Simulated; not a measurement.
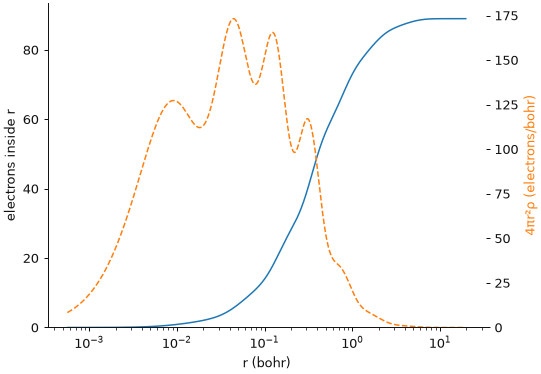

Fig. 1: The number of electrons inside radius r (solid) and the radial density 4πr²ρ (dashed). The count levels off at 89 electrons. Half of them lie within 0.351 bohr, 90 % within 1.57 bohr and 99 % within 4.81 bohr. The radial density has minima at 0.0182, 0.0785 and 0.220 bohr, where the count stands at 1.8, 10.9 and 30.1; these part the shells that the density resolves.

**Run report: Ac, atomic calculation**

A free Ac atom in the configuration [Rn] 6d1 7s2. Computed at this level: scalar-relativistic Kohn-Sham, r2SCAN, spin-unpolarised, spherical densities, finite nucleus (the in-house radial solver).

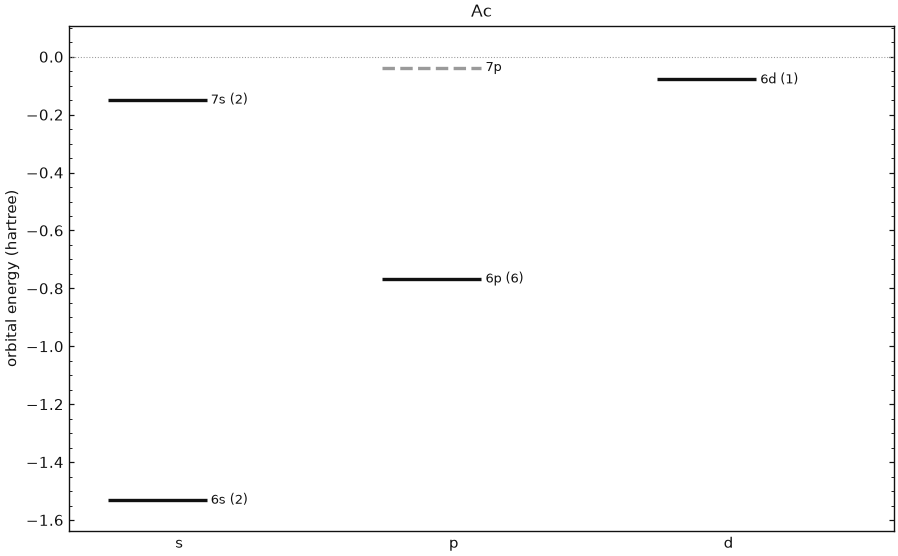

Fig. 2: The outer levels are drawn by angular momentum (occupations in brackets, empty levels dashed). The highest occupied level is 6d at −0.0783 hartree. From the top down the occupied levels run 6d (−0.0783 hartree), 7s (−0.148 hartree), 6p (−0.766 hartree), 6s (−1.53 hartree). The lowest empty level drawn is 7p at −0.0377 hartree.

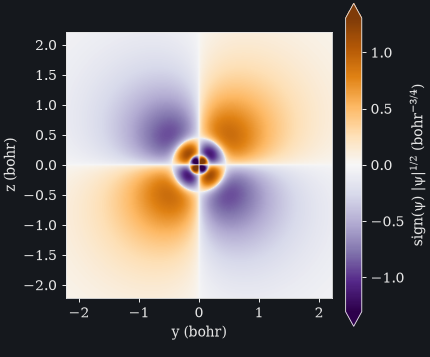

Fig. 3: The 5d(yz) orbital. In the yz plane through the nucleus, the colour gives the signed square root of ψ. The radial function comes from the spherical calculation and is multiplied by a real spherical harmonic; the overall sign is chosen so that the largest lobe of P(r) is positive; at the scalar-relativistic level it is the large component. It has the nodal planes xy and xz and 2 radial nodes, at r = 0.163 and 0.452 bohr. The outermost maximum of P² lies at 0.856 bohr, ⟨r⟩ = 0.961 bohr, 90 % of the charge lies within 1.41 bohr, and the eigenvalue is −81.9 eV, with 10 electrons in the shell.

These pictures come from the run below.

## The input
```
Z 89
configuration [Rn] 6d1 7s2 7p0 7d0
relativity scalar-relativistic
functional r2scan,r2scan
spin unpolarised
nucleus finite rms 5.6697 fm
c 137.035999084
```

Energies in input and log are in hartree, lengths in bohr (the nuclear radius in fm).

## Output
```
1s      1   2.0000       -3936.36261208
2s      1   2.0000        -728.00167367
2p      1   6.0000        -611.55297398
3s      1   2.0000        -182.06705165
3p      1   6.0000        -149.32864940
3d      1  10.0000        -119.32897644
4s      1   2.0000         -45.55028304
4p      1   6.0000         -34.80083851
4d      1  10.0000         -23.40600969
4f      1  14.0000         -11.16804487
5s      1   2.0000          -9.81033314
5p      1   6.0000          -6.57224384
5d      1  10.0000          -3.00802561
6s      1   2.0000          -1.53036011
6p      1   6.0000          -0.76627525
6d      1   1.0000          -0.07831667
7s      1   2.0000          -0.14821465
7p      1   0.0000          -0.03768013
7d      1   0.0000           0.00018338
Etot -25694.535202848256
Ekin 29796.8738205877
Encl -64679.85994219569
Eh 9633.628405653737
Exc -445.17748689400645
err 6.867560311991337e-06
it 10
```

## Slater integrals of the outer shells (hartree)

```
 integral   value
F0(6d,6d)  0.2567
F2(6d,6d)  0.1297
F4(6d,6d)  0.0842
F0(6d,7s)  0.2234
G2(6d,7s)  0.0900
F0(6d,6p)  0.3152
F2(6d,6p)  0.1349
G1(6d,6p)  0.1369
```

## Results in brief

| quantity | value |
| --- | --- |
| outcome | converged |
| total energy | −25694.5352 hartree |
| kinetic energy | 29796.8738 hartree |
| electron–nucleus energy | −64679.8599 hartree |
| Hartree energy | 9633.6284 hartree |
| exchange–correlation energy | −445.177487 hartree |
| radius at density 0.001 e/bohr³ | 5.59 bohr |
| SCF iterations | 10 |
| hardware | 1 CPU thread, shared host |

Cost: the run behind this needed 0.2 s of wall time on one thread (processor not recorded).
